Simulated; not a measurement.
## Electronic structure of ClHOSi (SMILES O=[SiH]Cl) in real space

```xyz
4

Cl    1.3470    0.8966    0.3557
O     0.1001   -2.0448   -0.0456
Si   -0.0378   -0.6237    0.5486
H    -1.1779   -0.1033    1.3554
```

Geometry: BLYP-D3(BJ)/def2-SVP.

These are results of isolated molecule in a Gaussian basis; Kohn-Sham density functional theory, functional PBE0, not measurements.

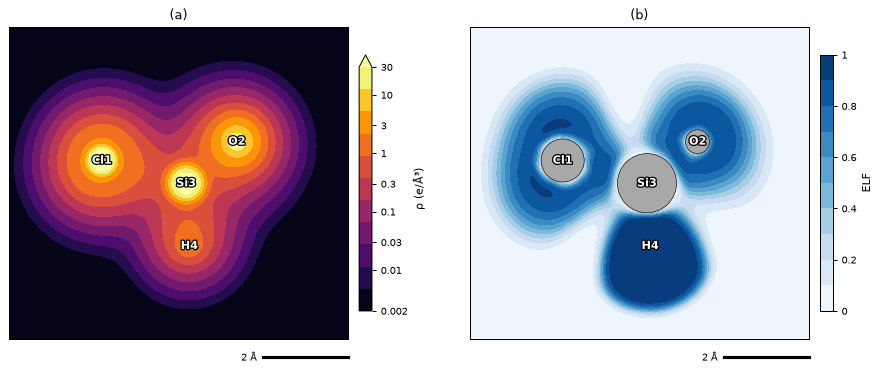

Figure 1. (a) electron density; (b) electron localisation function on the molecular plane. Grey discs cover the atomic cores in the ELF map.

Question: What do the fields say about this system?

Answer: Atoms in the plane: Cl, O, Si and H.
Si–O (1.55 Å): the density is about 1.4 e/Å³ at the midpoint; the ELF peaks at about 0.85 between the atoms (a short, strongly polar bond).
Si–Cl (2.07 Å): ρ is about 0.89 e/Å³ halfway; the ELF peaks at about 0.85 between the atoms, as expected for a polar covalent bond.
Si–H (1.49 Å): ρ is about 0.83 e/Å³ halfway; the ELF climbs to about 1 towards the hydrogen, as it does in any bond to H.
The ELF also peaks beside Cl1 and O2, away from the bonds: lone-pair regions.

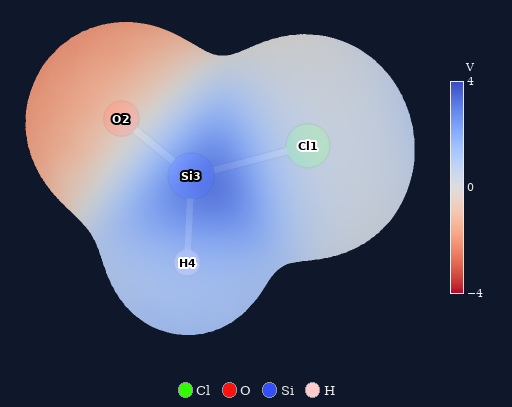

Figure 2. The molecular electrostatic potential painted on the density surface at 0.002 e/bohr³, seen across its widest extent; red is negative and blue positive.

Question: Where is the surface potential most negative and most positive?

Answer: The most negative region (about −2.0 V) lies over O2, the most positive (about +3.0 V) over Si3. Cl1 shows a σ-hole: about +0.8 V at the tip opposite its bond, against about +0.3 V on its flanks. O2 is a likely acceptor of a hydrogen bond.

Question: What dipole moment does the calculation give?

Answer: Its dipole moment is 3.44 D.

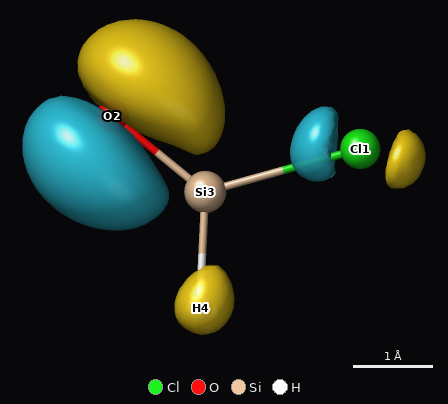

Figure 3. One frontier orbital at ±0.15 Å⁻³ᐟ² (yellow and cyan are the two phases), seen across its widest extent.

Question: Which orbital is it: HOMO or LUMO?

Answer: The HOMO, at −8.75 eV. By Hirshfeld shares it lies mainly on O2 (about 75 %) and Si3 (about 15 %); it is symmetric in the molecular plane (an in-plane orbital: σ, lone-pair or in-plane π type); largely a lone pair of O2.

The run behind this (4 atoms in its input) took 8.1 s of wall time on one thread of AMD EPYC (Zen 3). The command was `dft run input.yaml --threads 1 --pin off --max-ram 2610MiB --events-out events.jsonl --progress --plain --runs-dir runs`. The host was shared with other jobs. The program was a development build.
